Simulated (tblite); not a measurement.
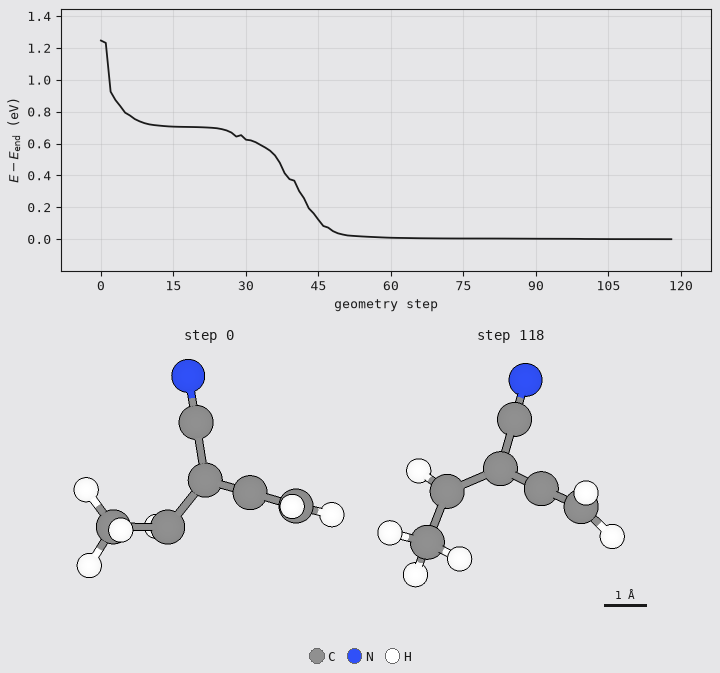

First and last geometry of a relaxation of C$_{6}$H$_{6}$N (multiplicity 2), with the history of the run. Style: ball-and-stick. Shown at a tilt.

All numbers below come from GFN2-xTB geometry optimisation, gas phase in tblite 0.8.0. 

Question: Read the history and describe the run.

Answer: It converged. The energy falls by 1.247 eV in 118 geometry steps. An H atom moves most after the best rigid fit: 1.71 Å. By element the largest moves are H 1.71 Å, N 1.23 Å, C 1.01 Å. Among the contacts that change: C–C 1.481 → 1.390 Å, C–C 1.280 → 1.353 Å, C–C 1.327 → 1.286 Å, C–H 1.113 → 1.079 Å. Bond angles that change, for instance: H–C–H 128.8° → 115.0°, C–C–H 107.0° → 118.2°, C–C–C 112.8° → 123.4°.

Run time: the GFN2-xTB geometry optimisation behind this (13 atoms in its input) took 0.88 s of wall time on one thread of Arm Neoverse N1, with a peak memory of 0.18 GiB. The host was shared, so the time is rough.
